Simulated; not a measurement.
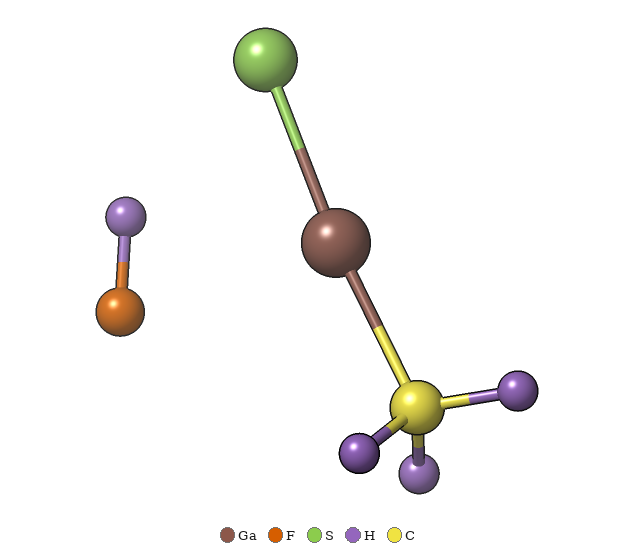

(Drawn from a calculation with the program.)

The picture shows a molecular structure as a ball-and-stick model. Every bond is drawn as one stick, whatever its order.

Count the atoms of each element.

Answer. CH4FGaS, 8 atoms: 1 carbon, 4 hydrogen, 1 fluorine, 1 gallium and 1 sulfur. Judged by distances it falls into 2 fragments: CH3GaS, HF.

How many atoms are distinct by symmetry?

Answer. 7: 1 Ga, 1 F, 1 S, 1 H, 1 C, 2 H, 1 H.

How many bonds of each kind are drawn?

Answer. 3 C–H, 1 C–Ga, 1 Ga–S, 1 F–H. Sticks follow a distance rule.

Give the symmetry (Schoenflies symbol).

Answer. Cs.

The PBE0-D4/def2-TZVP run behind this (8 atoms in its input) took 32 s of wall time on 4 threads (processor not recorded). The program was a development build.
